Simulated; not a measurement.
# How many bands does the GW gap of YAs (honeycomb monolayer) need?, part 2 of 2

Aim: see how the G0W0 gap of YAs (honeycomb monolayer) on PBE moves with empty bands and screening cutoff, and what each rung costs.

G0W0 on PBE, plane waves, PAW. Known limits of the many-body steps: not at the basis limit; coarse mesh for a sheet; no spin-orbit coupling.

So far. Step 4 (589 empty bands, screening to 70 eV): Against the run with 6×6×1 mesh, 274 empty bands, screening to 42 eV, the gap moves by +0.18 eV.

## Step 5: 1083 empty bands, screening to 105 eV

The input, input.yaml:

```yaml
crystal:
  lattice:
    - [4.6985374882, 0.0, 0.0]
    - [-2.3492687441, 4.0690528254, 0.0]
    - [0.0, 0.0, 23.2]
  atoms:
    - { symbol: "Y", position: [0.3333333333, 0.6666666667, 0.4999703186] }
    - { symbol: As, position: [0.6666666667, 0.3333333333, 0.5000296814] }
  periodic: [true, true, false]
kpoints:
  mp_grid: { grid: [6, 6, 1] }
hamiltonian:
  xc: pbe
scf:
  occupations: { method: fixed }
gw:
  n_empty_bands: 1083
  ecut_chi: 105.0
  qp_bands: [v2, c2]
  qp_kpoints: band_edges
  screening: { model: contour_deformation }
```

Command:

```bash
$ dft run input.yaml --threads 8 --pin off --max-ram 13824MiB --backend cpu --events-out ev --progress --plain --runs-dir out
```

Numbers of over 12 decimals in the logs are rounded to 6 here.

The log of the run:

```text
[...]
Crystal: 2 atoms, lattice volume = 443.551 Å³
Basis set: ecut = 420 eV, 8675 PW (Γ)
Bands: 17, of which v1, the nominal top of the filled ones, is band 13 counted from 1 (12 counted from 0)
Symmetry: 6 space group operations
[...]
k-points: 7 of 36 (time reversal used)
[...]
1    15     -1.5913    -7.7496    -4.7909   -13.3863  0.6862    -0.7036    -0.7456  root
[...]
6    12     -4.8648   -14.4041     1.3817   -11.9139  0.7270    -6.0250    -5.9732  root
     6    13     -4.8379   -13.1910     0.8892   -11.3155  0.7129    -5.8645    -5.8242  root
     6    14     -2.4703    -8.8915    -3.5431   -13.2421  0.7310    -1.6421    -1.6627  root
     6    15     -2.4082    -6.6428    -3.8496   -11.2555  0.7246    -1.6226    -1.6451  root
[key lines of the parts left out:]
SCF converged after 7 iterations
Free energy (F): -8705.568800 eV
Fermi energy:    -4.496765 eV
```

Elapsed: 22 min, on 8 threads of Arm Neoverse V1, shared host; peak memory 8.7 GiB; 2.6 h of CPU time.

This step gave:

| Property | Result |
| --- | --- |
| bands summed | 1096 |
| plane waves in the screening matrix | 1059 |
| G0W0 gap on the mesh | 3.159 eV |
| k of the valence top | 0, -0.5, 0 |
| k of the conduction bottom | 0, 0, 0 |
| starting gap on the mesh | 1.668 eV |
| least direct G0W0 gap on the computed points | 3.578 eV |

Against the run with 6×6×1 mesh, 589 empty bands, screening to 70 eV, the gap moves by +0.11 eV.

## Step 6: Changing the k mesh: 3×3×1 mesh, 274 empty bands, screening to 42 eV

Only the mesh changes. It samples the long-range screening, which converges on its own terms. Bands and cutoff differ from the step before, so it is read against an earlier run that matches them.

input.yaml: that of step 5 with these lines changed.

```diff
@@ -10,3 +10,3 @@
 kpoints:
-  mp_grid: { grid: [6, 6, 1] }
+  mp_grid: { grid: [3, 3, 1] }
 hamiltonian:
@@ -16,4 +16,4 @@
 gw:
-  n_empty_bands: 1083
-  ecut_chi: 105.0
+  n_empty_bands: 274
+  ecut_chi: 42.0
   qp_bands: [v2, c2]
```

The log of the run:

```text
[...]
Crystal: 2 atoms, lattice volume = 443.551 Å³
Basis set: ecut = 420 eV, 8675 PW (Γ)
Bands: 17, of which v1, the nominal top of the filled ones, is band 13 counted from 1 (12 counted from 0)
Symmetry: 6 space group operations
[...]
k-points: 3 of 9 (time reversal used)
[...]
1    14     -2.2473    -4.8299    -3.9271    -9.6052  0.7272    -1.3623    -1.3991  root
     1    15     -1.7314    -7.5846    -4.3697   -13.0694  0.7037    -0.5417    -0.6164  root
     2    12     -4.8670   -14.4527     1.6935   -11.9278  0.7335    -5.7242    -5.6983  root
     2    13     -4.8406   -13.2245     1.1683   -11.3172  0.7208    -5.6001    -5.5795  root
     2    14     -2.4643    -8.7910    -3.3142   -13.2353  0.7364    -1.2876    -1.3342  root
     2    15     -2.4011    -6.5930    -3.6665   -11.2512  0.7317    -1.3693    -1.4093  root
[key lines of the parts left out:]
SCF converged after 6 iterations
Free energy (F): -8705.593652 eV
Fermi energy:    -4.737212 eV
```

Run time: 21 s. Hardware: 8 threads; peak memory 2.3 GiB; 2.1 min of CPU time.

Numbers from this step:

- bands summed: 287
- plane waves in the screening matrix: 295
- G0W0 gap on the mesh: 3.237 eV
- k of the valence top: 0, 0.3333, 0
- k of the conduction bottom: 0, 0, 0
- starting gap on the mesh: 1.913 eV
- least direct G0W0 gap on the computed points: 3.466 eV

Against the run with 6×6×1 mesh, 274 empty bands, screening to 42 eV, the gap moves by +0.37 eV, while the start moved by +0.25 eV. A band edge is found at another k point on this mesh.

## Step 7: The runs together

Times are wall times on 8 threads of Arm Neoverse V1, shared host, good to a factor of about two.

```csv
mesh,files,frequency,bands summed,cutoff (eV),start (eV),G0W0 (eV),time,host memory (GiB)
6×6×1,default PAW,contour deformation,109,21,1.668,2.658,14 s,1.7
6×6×1,default PAW,contour deformation,287,42,1.668,2.866,60 s,4.7
6×6×1,default PAW,contour deformation,602,70,1.668,3.045,4.4 min,10
6×6×1,default PAW,contour deformation,1096,105,1.668,3.159,22 min,8.7
3×3×1,default PAW,contour deformation,287,42,1.913,3.237,21 s,2.3
```

The parts of the quasiparticle energy at the two band edges (eV; QP = start + Σx + Σc − Vxc):

```csv
run,edge,start,Σx,Σc,Vxc,Z,QP
109 bands,valence top,-4.50,-16.01,1.82,-13.95,0.74,-4.74
109 bands,conduction bottom,-2.83,-3.75,-3.14,-7.64,0.76,-2.08
287 bands,valence top,-4.50,-16.01,1.50,-13.95,0.73,-5.05
287 bands,conduction bottom,-2.83,-3.75,-3.24,-7.64,0.76,-2.18
602 bands,valence top,-4.50,-16.01,1.26,-13.95,0.73,-5.29
602 bands,conduction bottom,-2.83,-3.75,-3.30,-7.64,0.76,-2.24
1096 bands,valence top,-4.50,-16.01,1.11,-13.95,0.72,-5.44
1096 bands,conduction bottom,-2.83,-3.75,-3.34,-7.64,0.76,-2.28
```

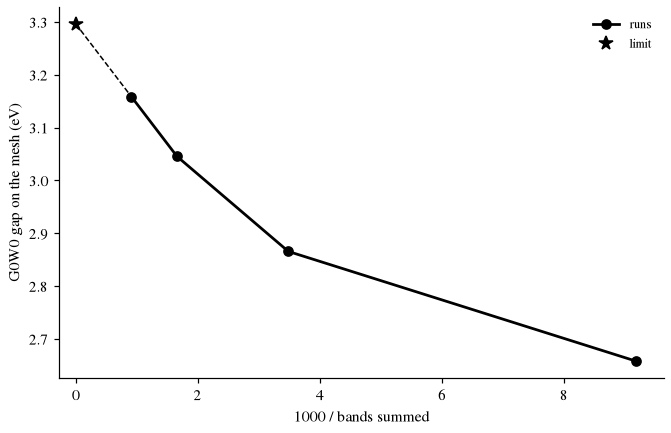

The gap against one over the number of bands; the dashed line carries the two highest rungs to the limit.

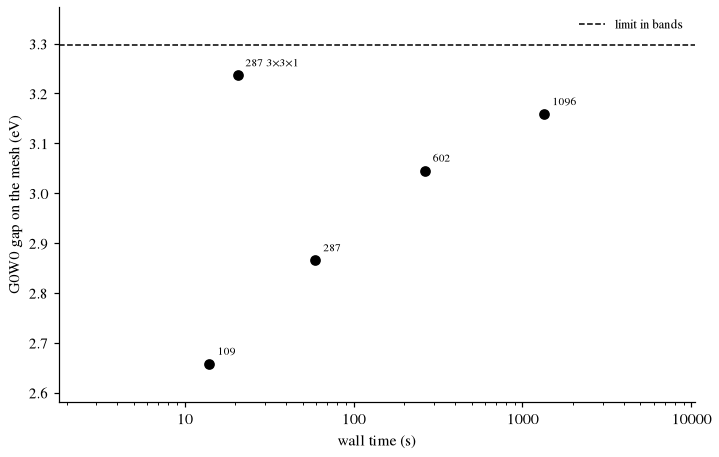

Result against wall time.

## Step 8: Outcome

```json
{
  "109 bands, 21 eV": "2.658 eV",
  "287 bands, 42 eV": "2.866 eV",
  "602 bands, 70 eV": "3.045 eV",
  "1096 bands, 105 eV": "3.159 eV",
  "estimated limit in bands and cutoff": "3.30 eV",
  "mesh and start": "6×6×1, PBE"
}
```

**Reading.** A line in one over the bands through the two highest rungs gives 3.30 eV, +0.14 eV from the top rung; the pair below gives 3.21 eV, so the estimate is still climbing. The rungs stand 0.64 eV (109 bands), 0.43 eV (287 bands), 0.25 eV (602 bands) and 0.14 eV (1096 bands) from it. From 109 to 1096 bands the gap moves by +0.50 eV while the time grows 96-fold. Σc changes by −0.71 eV at the valence top and −0.21 eV at the conduction bottom, so the valence edge carries most of the change. On the 3×3×1 mesh in place of 6×6×1 the gap differs by +0.37 eV, of which +0.25 eV is already in the start. The mesh in the plane is coarse for a sheet; gap and any exciton binding can still move on denser ones. The many-body steps are scalar-relativistic: spin-orbit coupling is not in them.

[Paths, hosts, dates, memory and timing lines, banners, echoed tables and standing remarks are left out of the program output.]

[Logs are printed without paths, hosts, clocks, repeated set-up lines and the standing remarks that a program may print on its own settings, such as how far it seeks lower states.]

[Runs of the session that timed out or met a known fault of the program may be left out.]

[Cells called generated may have been cut or substituted from an entry of the Crystallography Open Database or the Materials Project.]

[Hosts, paths, dates, database ids (printed as entryN), source tags and the programs' standing remarks are cut or masked in the printed files.]
